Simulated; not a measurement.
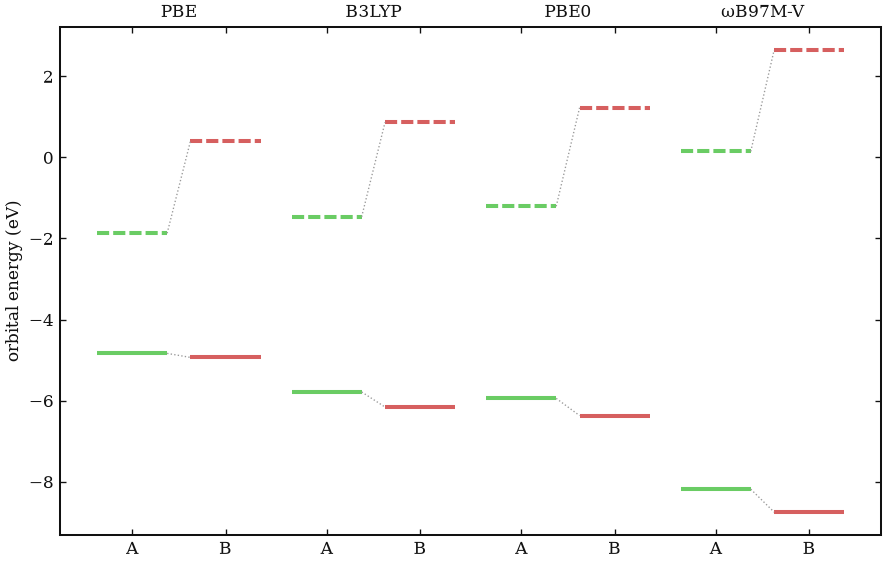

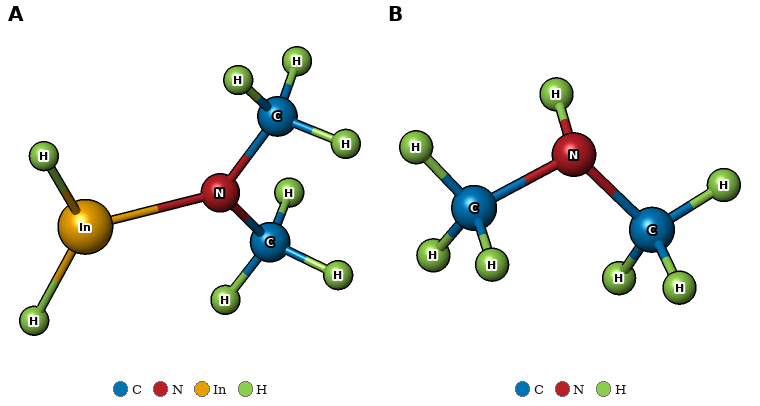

One change: A, C₂H₈InN (SMILES C[N](C)[InH2]), becomes B, C₂H₇N (SMILES CNC). InH₂ on N is replaced by H. HOMO (solid) and LUMO (dashed) computed in def2-TZVPP at PBE0-D4/def2-TZVP geometries, both minima by their frequencies, gas phase. Empty levels above zero depend strongly on the basis.

> What does the change do to HOMO and LUMO?

PBE: the HOMO falls by 0.10 eV, the LUMO rises by 2.28 eV, and the separation goes from 2.96 to 5.34 eV. B3LYP: the HOMO falls by 0.37 eV, the LUMO rises by 2.33 eV, and the separation goes from 4.32 to 7.02 eV. PBE0: the HOMO falls by 0.42 eV, the LUMO rises by 2.43 eV, and the separation goes from 4.74 to 7.59 eV. ωB97M-V: the HOMO falls by 0.56 eV, the LUMO rises by 2.50 eV, and the separation goes from 8.33 to 11.40 eV.

> Do the functionals agree on the effect?

They agree on the direction for both levels; the HOMO shift lies between −0.56 and −0.10 eV and the LUMO shift between 2.28 and 2.50 eV, while the separations themselves differ by up to 6.1 eV between functionals.

Caveats: core potentials past krypton; spin-orbit coupling is left out, and with In it can shift these values.
